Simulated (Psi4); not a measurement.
# BH2F (SMILES BF): MN15/6-311+G(d,p)

Aim: the vertical singlet–triplet gap of BH2F at MN15/6-311+G**, from 2 runs. 

Program for the calculation: Psi4 1.11.

4 further runs of the same task are left out: 4 set aside as unsound or not needed. Runs told in other sessions of the task aren't counted.

## (1) The structure to begin with

BH2F: 4 atoms, total charge 0, spin state singlet. As SMILES, `BF`. The coordinates come from a PBE0-D4/def2-TZVP relaxation.

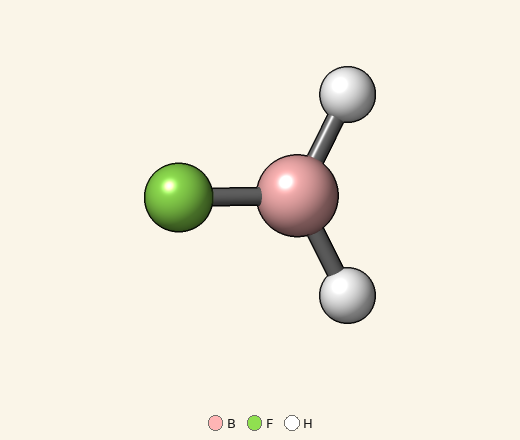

The structure, seen from a chosen angle (boron pink, fluorine green, hydrogen white).

## (2) The energy at MN15/6-311+G(d,p)

Input file bfh2.dat:

```
memory 1600 mb

molecule mol {
  0 1
  B     -0.027300    -0.004000    -0.030800
  F      1.061200    -0.296700     0.649900
  H     -1.012500    -0.649100     0.186200
  H      0.034200     0.889600    -0.825600
  symmetry c1
}

set basis 6-311+G**
set puream true
set scf_type pk
set dft_radial_points 75
set dft_spherical_points 302

E = energy('mn15')
```

The run is started by

```
$ psi4 bfh2.dat bfh2.out -n 1
```

bfh2.out:

```text
[...]
  Running in c1 symmetry.
[...]
  Nuclear repulsion =   27.175758468175218
[...]
  Multiplicity = 1
[...]
  Nalpha       = 8
  Nbeta        = 8
[...]
    Number of basis functions: 56
[...]
   @RKS iter   1:  -125.79692841393836   -5.57938e-01   6.94570e-03 ADIIS/DIIS
[...]
   @RKS iter   7:  -125.84779648095402   -5.90505e-09   3.39820e-07 DIIS
[...]
    Orbital Energies [Eh]
    ---------------------
    Doubly Occupied:
       1A    -24.284036     2A     -6.759185     3A     -1.265043
       4A     -0.625283     5A     -0.543354     6A     -0.527617
       7A     -0.497661     8A     -0.372843
[...]
  @RKS Final Energy:  -125.84779648095402
   => Energetics <=
    Nuclear Repulsion Energy =             27.1757584681752178
    One-Electron Energy =                -227.2274131060460718
    Two-Electron Energy =                  82.9252859301292631
    DFT Exchange-Correlation Energy =      -8.7214277732124241
    Empirical Dispersion Energy =           0.0000000000000000
    VV10 Nonlocal Energy =                  0.0000000000000000
    Total Energy =                       -125.8477964809540168
[...]
 Multipole Moments:
 ------------------------------------------------------------------------------------
     Multipole            Electronic (a.u.)      Nuclear  (a.u.)        Total (a.u.)
 ------------------------------------------------------------------------------------
 L = 1.  Multiply by 2.5417464519 to convert [e a0] to [Debye]
 Dipole X            :          1.6245056           -1.8791707           -0.2546651
 Dipole Y            :         -0.4370132            0.5054210            0.0684078
 Dipole Z            :          1.0161253           -1.1752995           -0.1591742
 Magnitude           :                                                    0.3080103
[...]
```

It took 5.1 s on 1 thread of Intel Xeon Platinum 8259CL at 2.50GHz (Skylake/Cascade Lake), shared host; peak memory 0.55 GiB.

## (3) The triplet at the same level

Input file input.in:

```
memory 1600 mb

molecule m {
  0 3
  B     -0.027300    -0.004000    -0.030800
  F      1.061200    -0.296700     0.649900
  H     -1.012500    -0.649100     0.186200
  H      0.034200     0.889600    -0.825600
  symmetry c1
}

set reference uks
set puream true
set scf_type pk
set dft_radial_points 75
set dft_spherical_points 302
set maxiter 100

E, wfn = energy("mn15/6-311+G**", return_wfn=True)
print_variables()
```

The run is started by

```
$ psi4 -n 1 input.in input.out
```

input.out:

```text
[...]
  Running in c1 symmetry.
[...]
  Nuclear repulsion =   27.175758468175218
[...]
  Multiplicity = 3
[...]
  Nalpha       = 9
  Nbeta        = 7
[...]
    Number of basis functions: 56
[...]
   @UKS iter   1:  -125.59067231472173   -3.51682e-01   6.15256e-03 ADIIS/DIIS
[...]
   @UKS iter   8:  -125.64058798196217   -1.81900e-08   4.86565e-07 DIIS
[...]
   @S^2 Observed:                2.002457529E+00
[...]
    Orbital Energies [Eh]
    ---------------------
    Alpha Occupied:
       1A    -24.315835     2A     -6.739683     3A     -1.288152
       4A     -0.653337     5A     -0.584652     6A     -0.554750
       7A     -0.548501     8A     -0.436934     9A     -0.174706
    Alpha Virtual:
      10A      0.043346    11A      0.060016    12A      0.070695
      13A      0.079954    14A      0.123672    15A      0.181758
      16A      0.195256    17A      0.298800    18A      0.307490
      19A      0.317849    20A      0.352548    21A      0.383533
      22A      0.406031    23A      0.461451    24A      0.503358
      25A      0.525951    26A      0.550002    27A      0.696234
[...]
  @UKS Final Energy:  -125.64058798196217
   => Energetics <=
    Nuclear Repulsion Energy =             27.1757584681752178
    One-Electron Energy =                -226.8068481188096825
    Two-Electron Energy =                  82.6704384558288154
    DFT Exchange-Correlation Energy =      -8.6799367871565227
    Empirical Dispersion Energy =           0.0000000000000000
    VV10 Nonlocal Energy =                  0.0000000000000000
    Total Energy =                       -125.6405879819621703
  UHF NO Occupations:
  HONO-2 :    7  A 1.9994448
  HONO-1 :    8  A 1.0000000
[...]
 Multipole Moments:
 ------------------------------------------------------------------------------------
     Multipole            Electronic (a.u.)      Nuclear  (a.u.)        Total (a.u.)
 ------------------------------------------------------------------------------------
 L = 1.  Multiply by 2.5417464519 to convert [e a0] to [Debye]
 Dipole X            :          1.6006811           -1.8791707           -0.2784896
 Dipole Y            :         -0.4304314            0.5054210            0.0749896
 Dipole Z            :          1.0010147           -1.1752995           -0.1742848
 Magnitude           :                                                    0.3369793
[...]
```

Run time: 7.5 s. Hardware: 1 thread of Intel Xeon Platinum 8259CL at 2.50GHz (Skylake/Cascade Lake), shared host; peak memory 0.56 GiB.

## (4) Outcome

Level: MN15/6-311+G**.

| quantity | value |
| --- | --- |
| singlet: total energy | -125.84780 Eh |
| singlet: dipole moment | 0.78 D |
| singlet: HOMO energy | -10.15 eV |
| singlet: LUMO energy | -0.75 eV |
| singlet: HOMO–LUMO gap | 9.40 eV |
| triplet: total energy | -125.64059 Eh |
| triplet: dipole moment | 0.86 D |
| triplet: HOMO energy (highest over α and β) | -4.75 eV |
| triplet: ⟨S²⟩ | 2.002 |
| vertical energy of the triplet above the singlet | 5.638 eV |

At this shape the triplet lies 5.64 eV (544 kJ/mol) above the singlet.
